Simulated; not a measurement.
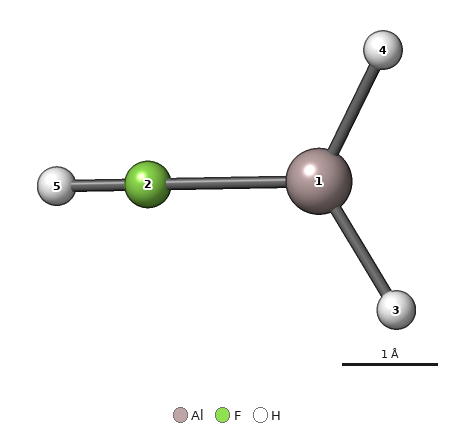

*The structure as given in the input (ball-and-stick view, seen at a tilt; atoms are numbered from 1 in the order of the input). Sticks mark near contacts.*

Bond lengths as drawn: Al–F 2.00 Å, Al–H 1.60 Å and F–H 1.07 Å.

# Run report: AlH3F, molecular dynamics (part 1 of 3)

- system: AlH3F, multiplicity 2
- method: UKS B3LYP/def2-SVP

It belongs to a series of runs on one base structure; here: dynamics from the highest image of the converged band. Figures and captions count atoms from 1; the log counts them from 0 in places.

### Input file
```yaml
crystal:
  periodic: [false, false, false]
  atoms:
    - { symbol: Al, position_ang: [7.0e-06, 0.0, 0.024241] }
    - { symbol: F, position_ang: [-2.0e-06, 0.0, 2.028867] }
    - { symbol: H, position_ang: [1.373149, 0.0, -0.805301] }
    - { symbol: H, position_ang: [-1.373148, 0.0, -0.805278] }
    - { symbol: H, position_ang: [-6.0e-06, 0.0, 3.097469] }
magnetization:
  spin_polarized: true
  initial_magnetization: 1
basis:
  gaussian: { orbitals: def2-SVP }
hamiltonian:
  xc: b3lyp
md:
  timestep: 0.5
  n_steps: 200
  ensemble: nve
  temperature: 300.0
  initial_velocities: maxwell_boltzmann
  seed: 2612
```

Run as:
```bash
dft run input.yaml --threads 1 --pin off --max-ram 2048MiB --backend cpu --events-out ev --progress --plain --runs-dir out
```

### Output
```
Engine: dft, x86_64-unknown-linux-gnu
Functional definition: B3LYP
  parameter a0 = 0.2
  parameter ax = 0.72
  parameter ac = 0.81
  exchange = (1 - a0 - ax)*slater_x + ax*b88_x + a0*exact_x
  correlation = (1 - ac)*vwn_rpa_c + ac*lyp_c
479 factors; integrals over basis functions are off by at most 4.3e-4 eV
mean field evaluation 1: about -9354.6976 eV, gradient 1.9e1 eV
mean field evaluation 2: about -9354.1463 eV, gradient 2.7e1 eV
mean field evaluation 4: about -9356.2584 eV, gradient 8.0e-1 eV
mean field evaluation 8: about -9356.2686 eV, gradient 1.1e-2 eV
mean field evaluation 16: about -9356.2686 eV, gradient 3.7e-5 eV
mean field evaluation 32: about -9355.3265 eV, gradient 5.3e0 eV
mean field -9356.26858158 eV, -343.8365284663 hartree, gradient 6.9e-6 eV, S^2 0.752903; 4 other end points of the search recorded, 0 dependent functions left out
the calculation of the forces begins
reference -9356.26882109 eV, -343.8365372683 hartree; 13, 12 occupied and 34, 35 virtual orbitals, 479 factors
md step     0: t =     0.00 fs  T =   300.0 K  F+E_penalty+E_count = -9356.26858158 eV  E_kin = 0.116334 eV  conserved = -9356.15224758 eV  (85 SCF iters)
these checks for a lower state are left out or cut short: starts, cluster_reference, orbital_swaps, neighbouring_geometries, increment
479 factors; integrals over basis functions are off by at most 4.3e-4 eV
mean field -9356.26857757 eV, -343.8365283191 hartree, gradient 1.0e-5 eV, S^2 0.752965; 0 other end points of the search recorded, 0 dependent functions left out
the calculation of the forces begins
reference -9356.26881713 eV, -343.8365371228 hartree; 13, 12 occupied and 34, 35 virtual orbitals, 479 factors
md step     1: t =     0.50 fs  T =   300.0 K  F+E_penalty+E_count = -9356.26857757 eV  E_kin = 0.116315 eV  conserved = -9356.15226274 eV  (32 SCF iters)
[... from here on the SCF iterations and repeated set-up lines of each step are left out, up to the last step ...]
md step     2: t =     1.00 fs  T =   299.2 K  F+E_penalty+E_count = -9356.26829215 eV  E_kin = 0.116022 eV  conserved = -9356.15226981 eV  (29 SCF iters)
md step     3: t =     1.50 fs  T =   297.6 K  F+E_penalty+E_count = -9356.26767361 eV  E_kin = 0.115404 eV  conserved = -9356.15226957 eV  (29 SCF iters)
md step     4: t =     2.00 fs  T =   295.3 K  F+E_penalty+E_count = -9356.26677711 eV  E_kin = 0.114514 eV  conserved = -9356.15226307 eV  (28 SCF iters)
md step     5: t =     2.50 fs  T =   292.7 K  F+E_penalty+E_count = -9356.26574964 eV  E_kin = 0.113498 eV  conserved = -9356.15225135 eV  (28 SCF iters)
md step     6: t =     3.00 fs  T =   290.3 K  F+E_penalty+E_count = -9356.26481501 eV  E_kin = 0.112580 eV  conserved = -9356.15223546 eV  (28 SCF iters)
md step     7: t =     3.50 fs  T =   288.9 K  F+E_penalty+E_count = -9356.26425966 eV  E_kin = 0.112044 eV  conserved = -9356.15221615 eV  (28 SCF iters)
md step     8: t =     4.00 fs  T =   289.4 K  F+E_penalty+E_count = -9356.26442103 eV  E_kin = 0.112227 eV  conserved = -9356.15219404 eV  (28 SCF iters)
md step     9: t =     4.50 fs  T =   292.7 K  F+E_penalty+E_count = -9356.26567768 eV  E_kin = 0.113508 eV  conserved = -9356.15216970 eV  (28 SCF iters)
md step    10: t =     5.00 fs  T =   299.9 K  F+E_penalty+E_count = -9356.26844065 eV  E_kin = 0.116297 eV  conserved = -9356.15214380 eV  (28 SCF iters)
md step    11: t =     5.50 fs  T =   312.1 K  F+E_penalty+E_count = -9356.27314333 eV  E_kin = 0.121026 eV  conserved = -9356.15211752 eV  (27 SCF iters)
md step    12: t =     6.00 fs  T =   330.4 K  F+E_penalty+E_count = -9356.28022464 eV  E_kin = 0.128132 eV  conserved = -9356.15209309 eV  (27 SCF iters)
md step    13: t =     6.50 fs  T =   355.9 K  F+E_penalty+E_count = -9356.29009658 eV  E_kin = 0.138022 eV  conserved = -9356.15207490 eV  (29 SCF iters)
md step    14: t =     7.00 fs  T =   389.4 K  F+E_penalty+E_count = -9356.30308272 eV  E_kin = 0.151012 eV  conserved = -9356.15207059 eV  (29 SCF iters)
md step    15: t =     7.50 fs  T =   431.2 K  F+E_penalty+E_count = -9356.31931114 eV  E_kin = 0.167219 eV  conserved = -9356.15209196 eV  (28 SCF iters)
md step    16: t =     8.00 fs  T =   480.7 K  F+E_penalty+E_count = -9356.33855025 eV  E_kin = 0.186396 eV  conserved = -9356.15215412 eV  (31 SCF iters)
md step    17: t =     8.50 fs  T =   535.7 K  F+E_penalty+E_count = -9356.36000150 eV  E_kin = 0.207730 eV  conserved = -9356.15227114 eV  (31 SCF iters)
md step    18: t =     9.00 fs  T =   592.3 K  F+E_penalty+E_count = -9356.38212879 eV  E_kin = 0.229685 eV  conserved = -9356.15244343 eV  (31 SCF iters)
md step    19: t =     9.50 fs  T =   644.9 K  F+E_penalty+E_count = -9356.40271879 eV  E_kin = 0.250083 eV  conserved = -9356.15263578 eV  (31 SCF iters)
md step    20: t =    10.00 fs  T =   687.8 K  F+E_penalty+E_count = -9356.41946622 eV  E_kin = 0.266705 eV  conserved = -9356.15276144 eV  (31 SCF iters)
md step    21: t =    10.50 fs  T =   718.4 K  F+E_penalty+E_count = -9356.43127077 eV  E_kin = 0.278567 eV  conserved = -9356.15270383 eV  (30 SCF iters)
md step    22: t =    11.00 fs  T =   741.3 K  F+E_penalty+E_count = -9356.43985359 eV  E_kin = 0.287448 eV  conserved = -9356.15240584 eV  (30 SCF iters)
md step    23: t =    11.50 fs  T =   769.5 K  F+E_penalty+E_count = -9356.45037775 eV  E_kin = 0.298396 eV  conserved = -9356.15198185 eV  (30 SCF iters)
md step    24: t =    12.00 fs  T =   819.7 K  F+E_penalty+E_count = -9356.46956231 eV  E_kin = 0.317853 eV  conserved = -9356.15170980 eV  (26 SCF iters)
md step    25: t =    12.50 fs  T =   901.9 K  F+E_penalty+E_count = -9356.50157364 eV  E_kin = 0.349752 eV  conserved = -9356.15182125 eV  (27 SCF iters)
md step    26: t =    13.00 fs  T =  1012.0 K  F+E_penalty+E_count = -9356.54472407 eV  E_kin = 0.392449 eV  conserved = -9356.15227510 eV  (26 SCF iters)
md step    27: t =    13.50 fs  T =  1132.9 K  F+E_penalty+E_count = -9356.59210963 eV  E_kin = 0.439318 eV  conserved = -9356.15279137 eV  (26 SCF iters)
md step    28: t =    14.00 fs  T =  1244.6 K  F+E_penalty+E_count = -9356.63571662 eV  E_kin = 0.482615 eV  conserved = -9356.15310141 eV  (26 SCF iters)
md step    29: t =    14.50 fs  T =  1334.2 K  F+E_penalty+E_count = -9356.67049715 eV  E_kin = 0.517376 eV  conserved = -9356.15312087 eV  (26 SCF iters)
md step    30: t =    15.00 fs  T =  1400.0 K  F+E_penalty+E_count = -9356.69583166 eV  E_kin = 0.542907 eV  conserved = -9356.15292496 eV  (26 SCF iters)
md step    31: t =    15.50 fs  T =  1449.1 K  F+E_penalty+E_count = -9356.71456206 eV  E_kin = 0.561925 eV  conserved = -9356.15263748 eV  (26 SCF iters)
md step    32: t =    16.00 fs  T =  1492.6 K  F+E_penalty+E_count = -9356.73114251 eV  E_kin = 0.578785 eV  conserved = -9356.15235761 eV  (26 SCF iters)
md step    33: t =    16.50 fs  T =  1541.8 K  F+E_penalty+E_count = -9356.75004353 eV  E_kin = 0.597895 eV  conserved = -9356.15214814 eV  (26 SCF iters)
md step    34: t =    17.00 fs  T =  1605.6 K  F+E_penalty+E_count = -9356.77467251 eV  E_kin = 0.622618 eV  conserved = -9356.15205475 eV  (26 SCF iters)
md step    35: t =    17.50 fs  T =  1687.7 K  F+E_penalty+E_count = -9356.80659152 eV  E_kin = 0.654469 eV  conserved = -9356.15212251 eV  (25 SCF iters)
md step    36: t =    18.00 fs  T =  1785.6 K  F+E_penalty+E_count = -9356.84481937 eV  E_kin = 0.692429 eV  conserved = -9356.15239008 eV  (26 SCF iters)
md step    37: t =    18.50 fs  T =  1888.9 K  F+E_penalty+E_count = -9356.88533333 eV  E_kin = 0.732484 eV  conserved = -9356.15284953 eV  (26 SCF iters)
md step    38: t =    19.00 fs  T =  1980.4 K  F+E_penalty+E_count = -9356.92135978 eV  E_kin = 0.767974 eV  conserved = -9356.15338557 eV  (25 SCF iters)
md step    39: t =    19.50 fs  T =  2041.3 K  F+E_penalty+E_count = -9356.94530835 eV  E_kin = 0.791565 eV  conserved = -9356.15374369 eV  (24 SCF iters)
md step    40: t =    20.00 fs  T =  2060.6 K  F+E_penalty+E_count = -9356.95268223 eV  E_kin = 0.799063 eV  conserved = -9356.15361882 eV  (25 SCF iters)
md step    41: t =    20.50 fs  T =  2046.3 K  F+E_penalty+E_count = -9356.94643610 eV  E_kin = 0.793513 eV  conserved = -9356.15292266 eV  (25 SCF iters)
md step    42: t =    21.00 fs  T =  2026.2 K  F+E_penalty+E_count = -9356.93779398 eV  E_kin = 0.785739 eV  conserved = -9356.15205480 eV  (25 SCF iters)
md step    43: t =    21.50 fs  T =  2032.8 K  F+E_penalty+E_count = -9356.93999780 eV  E_kin = 0.788277 eV  conserved = -9356.15172108 eV  (25 SCF iters)
md step    44: t =    22.00 fs  T =  2078.1 K  F+E_penalty+E_count = -9356.95806966 eV  E_kin = 0.805830 eV  conserved = -9356.15223927 eV  (25 SCF iters)
md step    45: t =    22.50 fs  T =  2143.4 K  F+E_penalty+E_count = -9356.98434025 eV  E_kin = 0.831171 eV  conserved = -9356.15316903 eV  (25 SCF iters)
md step    46: t =    23.00 fs  T =  2194.4 K  F+E_penalty+E_count = -9357.00474763 eV  E_kin = 0.850938 eV  conserved = -9356.15380935 eV  (26 SCF iters)
md step    47: t =    23.50 fs  T =  2205.6 K  F+E_penalty+E_count = -9357.00914375 eV  E_kin = 0.855302 eV  conserved = -9356.15384145 eV  (25 SCF iters)
md step    48: t =    24.00 fs  T =  2174.0 K  F+E_penalty+E_count = -9356.99644364 eV  E_kin = 0.843040 eV  conserved = -9356.15340413 eV  (26 SCF iters)
md step    49: t =    24.50 fs  T =  2115.1 K  F+E_penalty+E_count = -9356.97298286 eV  E_kin = 0.820178 eV  conserved = -9356.15280442 eV  (26 SCF iters)
md step    50: t =    25.00 fs  T =  2051.9 K  F+E_penalty+E_count = -9356.94796231 eV  E_kin = 0.795669 eV  conserved = -9356.15229380 eV  (26 SCF iters)
md step    51: t =    25.50 fs  T =  2004.8 K  F+E_penalty+E_count = -9356.92942401 eV  E_kin = 0.777410 eV  conserved = -9356.15201399 eV  (25 SCF iters)
md step    52: t =    26.00 fs  T =  1985.2 K  F+E_penalty+E_count = -9356.92182986 eV  E_kin = 0.769805 eV  conserved = -9356.15202527 eV  (25 SCF iters)
md step    53: t =    26.50 fs  T =  1992.5 K  F+E_penalty+E_count = -9356.92499016 eV  E_kin = 0.772658 eV  conserved = -9356.15233215 eV  (25 SCF iters)
md step    54: t =    27.00 fs  T =  2014.4 K  F+E_penalty+E_count = -9356.93401683 eV  E_kin = 0.781144 eV  conserved = -9356.15287302 eV  (26 SCF iters)
md step    55: t =    27.50 fs  T =  2029.4 K  F+E_penalty+E_count = -9356.94044969 eV  E_kin = 0.786970 eV  conserved = -9356.15347962 eV  (26 SCF iters)
md step    56: t =    28.00 fs  T =  2014.6 K  F+E_penalty+E_count = -9356.93508838 eV  E_kin = 0.781235 eV  conserved = -9356.15385320 eV  (26 SCF iters)
md step    57: t =    28.50 fs  T =  1957.3 K  F+E_penalty+E_count = -9356.91267586 eV  E_kin = 0.759013 eV  conserved = -9356.15366262 eV  (25 SCF iters)
md step    58: t =    29.00 fs  T =  1866.6 K  F+E_penalty+E_count = -9356.87668501 eV  E_kin = 0.723844 eV  conserved = -9356.15284120 eV  (26 SCF iters)
md step    59: t =    29.50 fs  T =  1774.0 K  F+E_penalty+E_count = -9356.83979094 eV  E_kin = 0.687916 eV  conserved = -9356.15187470 eV  (26 SCF iters)
md step    60: t =    30.00 fs  T =  1714.4 K  F+E_penalty+E_count = -9356.81636774 eV  E_kin = 0.664817 eV  conserved = -9356.15155071 eV  (25 SCF iters)
md step    61: t =    30.50 fs  T =  1699.4 K  F+E_penalty+E_count = -9356.81114506 eV  E_kin = 0.658990 eV  conserved = -9356.15215468 eV  (25 SCF iters)
md step    62: t =    31.00 fs  T =  1707.4 K  F+E_penalty+E_count = -9356.81521131 eV  E_kin = 0.662081 eV  conserved = -9356.15313050 eV  (26 SCF iters)
md step    63: t =    31.50 fs  T =  1702.5 K  F+E_penalty+E_count = -9356.81391461 eV  E_kin = 0.660197 eV  conserved = -9356.15371746 eV  (26 SCF iters)
md step    64: t =    32.00 fs  T =  1661.7 K  F+E_penalty+E_count = -9356.79802096 eV  E_kin = 0.644387 eV  conserved = -9356.15363387 eV  (26 SCF iters)
md step    65: t =    32.50 fs  T =  1586.6 K  F+E_penalty+E_count = -9356.76834432 eV  E_kin = 0.615261 eV  conserved = -9356.15308298 eV  (26 SCF iters)
md step    66: t =    33.00 fs  T =  1497.5 K  F+E_penalty+E_count = -9356.73312066 eV  E_kin = 0.580710 eV  conserved = -9356.15241061 eV  (26 SCF iters)
md step    67: t =    33.50 fs  T =  1420.7 K  F+E_penalty+E_count = -9356.70280875 eV  E_kin = 0.550931 eV  conserved = -9356.15187751 eV  (25 SCF iters)
md step    68: t =    34.00 fs  T =  1377.7 K  F+E_penalty+E_count = -9356.68587704 eV  E_kin = 0.534258 eV  conserved = -9356.15161947 eV  (25 SCF iters)
md step    69: t =    34.50 fs  T =  1379.1 K  F+E_penalty+E_count = -9356.68646272 eV  E_kin = 0.534780 eV  conserved = -9356.15168235 eV  (26 SCF iters)
md step    70: t =    35.00 fs  T =  1422.1 K  F+E_penalty+E_count = -9356.70351941 eV  E_kin = 0.551468 eV  conserved = -9356.15205175 eV  (25 SCF iters)
md step    71: t =    35.50 fs  T =  1491.7 K  F+E_penalty+E_count = -9356.73108507 eV  E_kin = 0.578446 eV  conserved = -9356.15263927 eV  (25 SCF iters)
md step    72: t =    36.00 fs  T =  1564.3 K  F+E_penalty+E_count = -9356.75983637 eV  E_kin = 0.606593 eV  conserved = -9356.15324377 eV  (26 SCF iters)
md step    73: t =    36.50 fs  T =  1616.5 K  F+E_penalty+E_count = -9356.78040836 eV  E_kin = 0.626862 eV  conserved = -9356.15354601 eV  (26 SCF iters)
md step    74: t =    37.00 fs  T =  1637.7 K  F+E_penalty+E_count = -9356.78832695 eV  E_kin = 0.635079 eV  conserved = -9356.15324830 eV  (26 SCF iters)
md step    75: t =    37.50 fs  T =  1639.7 K  F+E_penalty+E_count = -9356.78822566 eV  E_kin = 0.635829 eV  conserved = -9356.15239709 eV  (26 SCF iters)
md step    76: t =    38.00 fs  T =  1653.3 K  F+E_penalty+E_count = -9356.79270535 eV  E_kin = 0.641116 eV  conserved = -9356.15158887 eV  (26 SCF iters)
md step    77: t =    38.50 fs  T =  1706.9 K  F+E_penalty+E_count = -9356.81345283 eV  E_kin = 0.661895 eV  conserved = -9356.15155762 eV  (25 SCF iters)
md step    78: t =    39.00 fs  T =  1801.2 K  F+E_penalty+E_count = -9356.85085523 eV  E_kin = 0.698471 eV  conserved = -9356.15238407 eV  (25 SCF iters)
md step    79: t =    39.50 fs  T =  1907.0 K  F+E_penalty+E_count = -9356.89290774 eV  E_kin = 0.739513 eV  conserved = -9356.15339460 eV  (25 SCF iters)
md step    80: t =    40.00 fs  T =  1987.8 K  F+E_penalty+E_count = -9356.92473948 eV  E_kin = 0.770835 eV  conserved = -9356.15390442 eV  (24 SCF iters)
md step    81: t =    40.50 fs  T =  2024.1 K  F+E_penalty+E_count = -9356.93866939 eV  E_kin = 0.784909 eV  conserved = -9356.15376052 eV  (26 SCF iters)
md step    82: t =    41.00 fs  T =  2020.9 K  F+E_penalty+E_count = -9356.93687665 eV  E_kin = 0.783655 eV  conserved = -9356.15322197 eV  (26 SCF iters)
md step    83: t =    41.50 fs  T =  1999.0 K  F+E_penalty+E_count = -9356.92780683 eV  E_kin = 0.775185 eV  conserved = -9356.15262210 eV  (26 SCF iters)
md step    84: t =    42.00 fs  T =  1982.8 K  F+E_penalty+E_count = -9356.92107194 eV  E_kin = 0.768883 eV  conserved = -9356.15218852 eV  (26 SCF iters)
md step    85: t =    42.50 fs  T =  1990.1 K  F+E_penalty+E_count = -9356.92373219 eV  E_kin = 0.771703 eV  conserved = -9356.15202878 eV  (25 SCF iters)
md step    86: t =    43.00 fs  T =  2027.6 K  F+E_penalty+E_count = -9356.93841867 eV  E_kin = 0.786249 eV  conserved = -9356.15216958 eV  (25 SCF iters)
md step    87: t =    43.50 fs  T =  2089.5 K  F+E_penalty+E_count = -9356.96282628 eV  E_kin = 0.810248 eV  conserved = -9356.15257849 eV  (25 SCF iters)
md step    88: t =    44.00 fs  T =  2158.8 K  F+E_penalty+E_count = -9356.99027292 eV  E_kin = 0.837123 eV  conserved = -9356.15315027 eV  (25 SCF iters)
md step    89: t =    44.50 fs  T =  2212.2 K  F+E_penalty+E_count = -9357.01150321 eV  E_kin = 0.857829 eV  conserved = -9356.15367458 eV  (26 SCF iters)
md step    90: t =    45.00 fs  T =  2228.7 K  F+E_penalty+E_count = -9357.01810463 eV  E_kin = 0.864254 eV  conserved = -9356.15385013 eV  (26 SCF iters)
```

Cost: the B3LYP/def2-SVP dynamics run behind this (5 atoms in its input) took 3.1 min on one thread of Intel Xeon Platinum 8488C (Sapphire Rapids), with a peak memory of 0.13 GiB. The host was shared, so the time is rough. The program was a development build.
